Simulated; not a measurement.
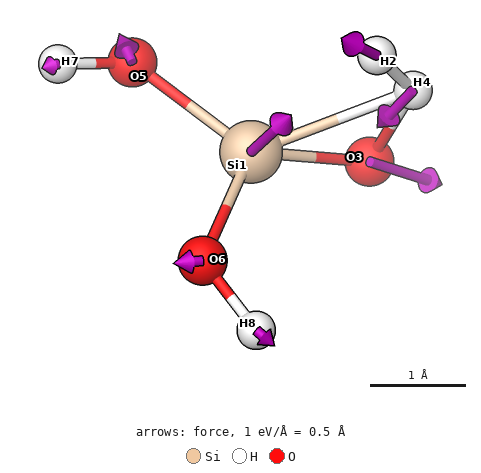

Starting geometry of SiH4O3 with the computed forces as purple arrows. The picture is a ball-and-stick view, seen at a tilt.

The reaction that was planned forms H2–H4 and breaks Si1–H2, O3–H4 (atoms numbered from 1 in input order).

Computed with an electronic-structure code, RKS PBE0-D4/def2-SVP.

Input file:
```yaml
crystal:
  periodic: [false, false, false]
  atoms:
    - {symbol: Si, position_ang: [-0.256500, -0.040900, -0.102400]}
    - {symbol: H, position_ang: [1.419800, -0.832400, -0.391100]}
    - {symbol: O, position_ang: [-0.553300, -1.535100, -0.371300]}
    - {symbol: H, position_ang: [0.728900, -1.529100, -0.476300]}
    - {symbol: O, position_ang: [-0.484000, 1.109400, -1.188000]}
    - {symbol: O, position_ang: [-0.249300, 0.662600, 1.351000]}
    - {symbol: H, position_ang: [-0.363200, 2.029100, -0.966400]}
    - {symbol: H, position_ang: [-0.242500, 0.136300, 2.144600]}
basis:
  gaussian: {orbitals: def2-SVP}
hamiltonian: {xc: pbe0, dispersion: d4}
relax: {f_tol: 0.08, max_steps: 120, escape_saddle: false, constraints: [{distance: [1, 3]}, {distance: [0, 1]}, {distance: [2, 3]}]}
```

Run as
```bash
dft run in.yaml --threads 2 --pin off --events-out ev --progress --plain --max-ram 4352MiB
```

Is this structure relaxed? If not, where do the atoms go?

Answer. It isn't relaxed: the largest force vector, on O3, is 2.37 eV/Å. The final displacements follow the starting forces only in part (cosine between the two patterns 0.55). Over 5 geometry steps the energy falls by 16.9 kJ/mol. The largest force component left free by the constraints goes from 2.1 to 0.0097 eV/Å. H4 moves most after the best rigid fit: 0.11 Å. Largest moves by element: H 0.11 Å, O 0.06 Å, Si 0.03 Å. Among the contacts that change: Si1–H4 1.824 → 1.695 Å, Si1–O3 1.547 → 1.583 Å, Si1–O5 1.598 → 1.624 Å, Si1–O6 1.615 → 1.633 Å. Among the angles between lasting bonds that change: Si1–O6–H8 120.6° → 116.3°, Si1–O5–H7 121.2° → 117.3°, O3–Si1–H4 43.9° → 46.1°.

The PBE0-D4/def2-SVP run behind this (8 atoms in its input) took 11 s of wall time on 2 threads of Intel Xeon Platinum 8259CL. The host was shared with other jobs. The program was a development build.
